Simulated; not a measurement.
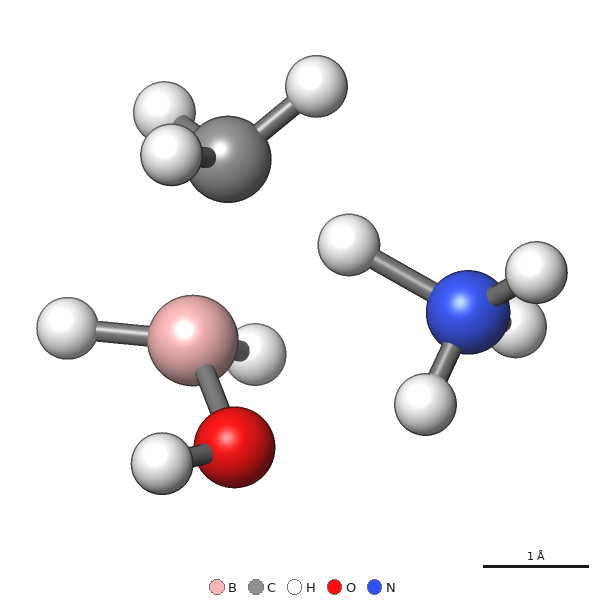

The picture shows the input geometry.

Input file:

```yaml
crystal:
  periodic: [false, false, false]
  atoms:
    - {symbol: B, position_ang: [-0.444317, -1.075350, 0.246211]}
    - {symbol: C, position_ang: [0.115235, 0.337754, 1.315255]}
    - {symbol: H, position_ang: [-1.530089, -0.757993, -0.204397]}
    - {symbol: H, position_ang: [-0.502030, -1.907790, 1.123322]}
    - {symbol: H, position_ang: [0.364562, 0.241233, -1.706289]}
    - {symbol: O, position_ang: [0.490763, -1.404648, -0.821763]}
    - {symbol: H, position_ang: [-0.050532, 0.669942, -0.056400]}
    - {symbol: N, position_ang: [0.011527, 1.112686, -1.294497]}
    - {symbol: H, position_ang: [1.091820, -0.001276, 1.665201]}
    - {symbol: H, position_ang: [0.178487, 1.438711, 1.284985]}
    - {symbol: H, position_ang: [-0.634918, 0.139381, 2.080474]}
    - {symbol: H, position_ang: [1.169229, -2.002159, -0.510503]}
    - {symbol: H, position_ang: [-0.906226, 1.326544, -1.662575]}
    - {symbol: H, position_ang: [0.646489, 1.882865, -1.458923]}
basis:
  gaussian: {orbitals: def2-SVP}
hamiltonian: {xc: pbe0, dispersion: d4}
md: {n_steps: 60, timestep: 0.75, temperature: 300, ensemble: nvt_langevin, seed: 57, friction: 0.05, initial_velocities: maxwell_boltzmann}
```

Command:

```sh
dft run in.yaml --threads 3 --pin off --events-out ev --progress --plain --max-ram 6092MiB
```

What the program printed (its end):

```
mean field -5403.05156765 eV, -198.5584827912 hartree, gradient 2.4e-5 eV, S^2 0.000000; 0 other end points of the search recorded, 0 dependent functions left out
the calculation of the forces begins
reference -5403.05159423 eV, -198.5584837681 hartree; 18, 18 occupied and 88, 88 virtual orbitals, 1181 factors
md step    59: t =    44.25 fs  T =   309.7 K  F+E_penalty+E_count = -5403.22617068 eV  E_kin = 0.560370 eV  (29 SCF iters, 3 dispersion substeps)
these checks for a lower state are left out or cut short: starts, cluster_reference, orbital_swaps, neighbouring_geometries, increment
1181 factors; integrals over basis functions are off by at most 1.3e-3 eV
mean field -5403.03947338 eV, -198.5580383352 hartree, gradient 2.5e-5 eV, S^2 0.000000; 0 other end points of the search recorded, 0 dependent functions left out
the calculation of the forces begins
reference -5403.03950008 eV, -198.5580393161 hartree; 18, 18 occupied and 88, 88 virtual orbitals, 1181 factors
1181 factors; integrals over basis functions are off by at most 1.3e-3 eV
mean field -5403.03947338 eV, -198.5580383352 hartree, gradient 2.5e-5 eV, S^2 0.000000; 1 other end points of the search recorded, 0 dependent functions left out
the calculation of the forces begins
reference -5403.03950008 eV, -198.5580393161 hartree; 18, 18 occupied and 88, 88 virtual orbitals, 1181 factors
md step    60: t =    45.00 fs  T =   334.8 K  F+E_penalty+E_count = -5403.21380827 eV  E_kin = 0.605791 eV  (26 SCF iters, 3 dispersion substeps)
Total energy: -5403.21383496 eV, -198.5644460050 hartree
Atom 0 at    -0.584744    -1.083717     0.598150 Å, force    -0.307904     0.429687    -1.044743 eV/Å
Atom 1 at     0.166527     0.080466     1.431072 Å, force     0.084527    -0.976560     0.377682 eV/Å
Atom 2 at    -1.717330    -0.752979     0.186288 Å, force     0.235288    -0.133978     0.189520 eV/Å
Atom 3 at    -0.568633    -2.182957     1.123941 Å, force    -0.019234     0.028513     0.255331 eV/Å
Atom 4 at     0.275141    -0.318972    -1.194891 Å, force    -0.571321    -0.412922     0.081390 eV/Å
Atom 5 at     0.187111    -1.322734    -0.815284 Å, force     1.341115    -0.474970     0.174468 eV/Å
Atom 6 at     0.005460     1.404486    -0.461511 Å, force     0.055000     0.064012     0.258595 eV/Å
Atom 7 at    -0.065821     1.020279    -1.395605 Å, force     2.171885     1.322166    -0.961155 eV/Å
Atom 8 at     1.120040    -0.327743     1.793595 Å, force     0.454577     0.374340    -0.032602 eV/Å
Atom 9 at     0.281983     1.121159     1.101034 Å, force     0.221969     0.029569    -0.160361 eV/Å
Atom 10 at    -0.414757     0.186661     2.333529 Å, force    -0.523864     0.062909     0.862098 eV/Å
Atom 11 at     1.110076    -1.638456    -0.685160 Å, force    -0.967166     0.114504     0.111169 eV/Å
Atom 12 at    -1.029415     1.070375    -1.635912 Å, force    -1.051050     0.141067    -0.654031 eV/Å
Atom 13 at     0.554072     1.592037    -2.019653 Å, force    -1.123821    -0.568337     0.542638 eV/Å
Dipole moment:     0.570655     0.780496    -0.762491 e Å
```

The run converged.

The calculation behind this (14 atoms in its input) took 79 s (wall time) on 3 threads of Intel Xeon at 2.3 GHz. The host was shared, so the time is rough. The program was a development build.
